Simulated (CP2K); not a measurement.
# PBE/TZV2P-MOLOPT-PBE-GTH (core potential) run of CuCl (cuprous chloride)

Aim: the vertical ionisation energy of CuCl (cuprous chloride) at PBE/TZV2P-MOLOPT-PBE-GTH (core potential), from 2 runs. 

The results are computed with CP2K 2026.2.

3 further runs of the same task are left out: 2 that didn't finish, 1 set aside as unsound or not needed.

### 1 Starting point

The species is CuCl (2 atoms), meant as a singlet with charge 0. SMILES: `[Cl][Cu]`. The shape is that of a PBE0-D4/def2-TZVP optimisation.

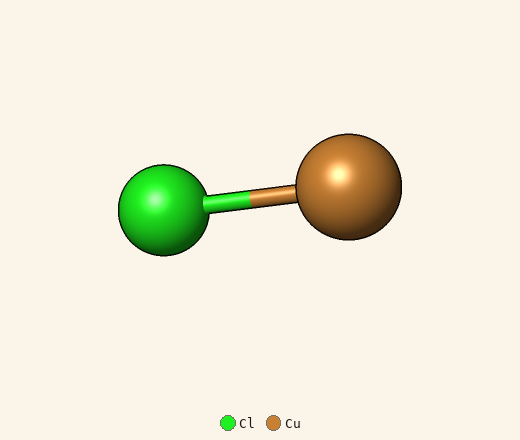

Viewed from a chosen angle; chlorine green, copper orange.

### 2 A single-point energy at PBE/TZV2P-MOLOPT-PBE-GTH (core potential)

File calc.inp:

```
&GLOBAL
   PROJECT_NAME calc
   RUN_TYPE ENERGY
   PRINT_LEVEL MEDIUM
&END GLOBAL

&FORCE_EVAL
   METHOD QS
   &DFT
      BASIS_SET_FILE_NAME BASIS_MOLOPT_UZH
      POTENTIAL_FILE_NAME POTENTIAL_UZH
      &QS
         METHOD GPW
         EPS_DEFAULT 1.0E-10
      &END QS
      &MGRID
         CUTOFF 400
         REL_CUTOFF 50
         NGRIDS 4
      &END MGRID
      &POISSON
         PERIODIC NONE
         POISSON_SOLVER MULTIPOLE
      &END POISSON
      &SCF
         SCF_GUESS ATOMIC
         EPS_SCF 1.0E-06
         MAX_SCF 40
         &OT
            MINIMIZER CG
            PRECONDITIONER FULL_SINGLE_INVERSE
         &END OT
         &OUTER_SCF
            EPS_SCF 1.0E-06
            MAX_SCF 8
         &END OUTER_SCF
      &END SCF
      &XC
         &XC_FUNCTIONAL PBE
         &END XC_FUNCTIONAL
      &END XC
      &PRINT
         &MOMENTS
            PERIODIC F
            REFERENCE COM
            MAX_MOMENT 1
         &END MOMENTS
         &MO_CUBES
            NLUMO 1
            NHOMO -1
            WRITE_CUBE F
         &END MO_CUBES
         &HIRSHFELD OFF
         &END HIRSHFELD
      &END PRINT
   &END DFT
   &SUBSYS
      &CELL
         ABC 8.8 7.6 7.9
         PERIODIC NONE
      &END CELL
      &COORD
         Cl     5.283550     3.484900     4.394400
         Cu     3.516450     4.115100     3.505600
      &END COORD
      &KIND Cl
         BASIS_SET TZV2P-MOLOPT-PBE-GTH-q7
         POTENTIAL GTH-PBE-q7
      &END KIND
      &KIND Cu
         BASIS_SET TZV2P-MOLOPT-PBE-GTH-q11
         POTENTIAL GTH-PBE-q11
      &END KIND
   &END SUBSYS
&END FORCE_EVAL
```

Run with:

```console
$ OMP_NUM_THREADS=1 cp2k.psmp calc.inp > calc.out
```

Standard output:

```text
CP2K| version string:                                       CP2K version 2026.2
[...]
 GLOBAL| Method name                                                        CP2K
[...]
 GLOBAL| Run type                                                         ENERGY
[...]
 DFT| Spin restricted Kohn-Sham (RKS) calculation                            RKS
 DFT| Multiplicity                                                             1
[...]
 DFT| Charge                                                                   0
[...]
 FUNCTIONAL| PBE:
 QS| Method:                                                                 GPW
[...]
 QS| Density cutoff [a.u.]:                                                200.0
[...]
 QS| Relative density cutoff [a.u.]:                                        25.0
[...]
                             - Atoms:                                          2
[...]
                             - Spherical basis functions:                     70
[...]
 Number of electrons:                                                         18
[...]
     1 OT CG       0.80E-01    0.6     0.08667690       -62.4289637469 -6.24E+01
[...]
    23 OT CG       0.12E+00    0.6     0.00000099       -62.7135878838 -1.48E-10
  *** SCF run converged in    23 steps ***
[...]
  Overlap energy of the core charge distribution:               0.00000008608504
  Self energy of the core charge distribution:                -98.36992955921907
  Core Hamiltonian energy:                                     30.04050072548402
  Hartree energy:                                              16.21290293287153
  Exchange-correlation energy:                                -10.59706206901204
  Total energy:                                               -62.71358788379052
[...]
                     Mulliken Population Analysis
 #  Atom  Element  Kind  Atomic population                           Net charge
       1     Cl       1          7.381264                             -0.381264
       2     Cu       2         10.618736                              0.381264
 # Total charge                             18.000000                 -0.000000
[...]
  Dipole moment [Debye]
    X= -0.3507984E+01 Y=  0.1274699E+01 Z= -0.1788545E+01  Total=      4.1388046
[...]
 HOMO - LUMO gap [eV] :    1.913217
 ENERGY| Total FORCE_EVAL ( QS ) energy [hartree]            -62.713587883790524
[...]
```

Wall time 25 s (1 thread of Arm Neoverse V1, shared host); peak memory 0.48 GiB.

### 3 The doublet cation

File gas.inp:

```
&GLOBAL
  PROJECT gas
  RUN_TYPE ENERGY
  PRINT_LEVEL MEDIUM
&END

&FORCE_EVAL
  METHOD Quickstep
  &DFT
    BASIS_SET_FILE_NAME BASIS_MOLOPT_UZH
    POTENTIAL_FILE_NAME POTENTIAL_UZH
    CHARGE 1
    MULTIPLICITY 2
    UKS T
    &QS
      METHOD GPW
      EPS_DEFAULT 1.0E-10
    &END
    ! plane-wave cutoff in Ry
    &MGRID
      CUTOFF 400
      REL_CUTOFF 50
      NGRIDS 4
    &END
    ! no periodic images
    &POISSON
      PERIODIC NONE
      POISSON_SOLVER MULTIPOLE
    &END
    ! SCF settings
    &SCF
      SCF_GUESS ATOMIC
      EPS_SCF 1.0E-06
      MAX_SCF 40
      &OT
        MINIMIZER CG
        PRECONDITIONER FULL_SINGLE_INVERSE
        LINESEARCH 3PNT
      &END
      &OUTER_SCF
        EPS_SCF 1.0E-06
        MAX_SCF 10
      &END
    &END
    &XC
      &XC_FUNCTIONAL PBE
      &END
    &END
    ! extra output
    &PRINT
      &MOMENTS
        PERIODIC F
        REFERENCE COM
        MAX_MOMENT 1
      &END
      &MO_CUBES
        NLUMO 5
        NHOMO -1
        WRITE_CUBE F
      &END
      &HIRSHFELD OFF
      &END
    &END
  &END
  ! atoms, cell and kinds
  &SUBSYS
    ! box in angstrom
    &CELL
      ABC 8.8 7.6 7.9
      PERIODIC NONE
    &END
    &COORD
      UNIT bohr
      Cl     1.6975410    -0.6523335     0.8435737
      Cu    -1.6417941     0.5385719    -0.8360148
    &END
    &TOPOLOGY
      &CENTER_COORDINATES
      &END
    &END
    &KIND Cl
      BASIS_SET TZV2P-MOLOPT-PBE-GTH-q7
      POTENTIAL GTH-PBE-q7
    &END
    &KIND Cu
      BASIS_SET TZV2P-MOLOPT-PBE-GTH-q11
      POTENTIAL GTH-PBE-q11
    &END
  &END
&END
```

Run with:

```console
$ OMP_NUM_THREADS=1 cp2k.psmp gas.inp > gas.out
```

Standard output:

```text
CP2K| version string:                                       CP2K version 2026.2
[...]
 GLOBAL| Method name                                                        CP2K
[...]
 GLOBAL| Run type                                                         ENERGY
[...]
 DFT| Spin unrestricted (spin-polarized) Kohn-Sham calculation               UKS
 DFT| Multiplicity                                                             2
[...]
 DFT| Charge                                                                   1
[...]
 FUNCTIONAL| PBE:
 QS| Method:                                                                 GPW
[...]
 QS| Density cutoff [a.u.]:                                                200.0
[...]
 QS| Relative density cutoff [a.u.]:                                        25.0
[...]
                             - Atoms:                                          2
[...]
                             - Spherical basis functions:                     70
[...]
 Number of electrons:                                                          9
[...]
     1 OT CG       0.64E-01    1.0     0.05065941       -61.8443895723 -6.18E+01
[...]
    29 OT CG       0.11E+00    1.0     0.00000095       -62.3556320401 -1.26E-10
  *** SCF run converged in    29 steps ***
[...]
  Overlap energy of the core charge distribution:               0.00000008608504
  Self energy of the core charge distribution:                -98.36992955921907
  Core Hamiltonian energy:                                     29.66037237546712
  Hartree energy:                                              16.63251840923743
  Exchange-correlation energy:                                -10.27859335169263
  Total energy:                                               -62.35563204012211
[...]
                     Mulliken Population Analysis
 #  Atom  Element  Kind  Atomic population (alpha,beta) Net charge  Spin moment
       1     Cl       1         3.768302     3.182295     0.049403     0.586008
       2     Cu       2         5.231698     4.817705     0.950597     0.413992
 # Total charge and spin        9.000000     8.000000     1.000000     1.000000
[...]
  Dipole moment [Debye]
    X= -0.2527650E+01 Y=  0.9142364E+00 Z= -0.1281756E+01  Total=      2.9778755
[...]
 HOMO - LUMO gap [eV] :    0.422443
 ENERGY| Total FORCE_EVAL ( QS ) energy [hartree]            -62.355632040122110
[...]
```

Run time: 5.7 min. Hardware: 1 thread of Arm Neoverse V1, shared host; peak memory 0.59 GiB.

### 4 Results

At PBE/TZV2P-MOLOPT-PBE-GTH (core potential):

| quantity | value |
| --- | --- |
| singlet CuCl: total energy | -62.71359 Eh |
| singlet CuCl: dipole moment | 4.14 D |
| singlet CuCl: HOMO energy | -5.91 eV |
| singlet CuCl: LUMO energy | -4.00 eV |
| singlet CuCl: HOMO–LUMO gap | 1.91 eV |
| doublet cation: total energy | -62.35563 Eh |
| doublet cation: HOMO energy (highest over α and β) | -14.03 eV |
| doublet cation: LUMO energy (lowest over α and β) | -13.61 eV |
| doublet cation: ⟨S²⟩ | 0.756 |
| vertical ionisation energy (to the doublet cation) | 9.740 eV |

In words: The vertical ionisation energy comes to 9.74 eV (940 kJ/mol). The negative HOMO energy of the first species, 5.91 eV, lies 3.83 eV below that difference.
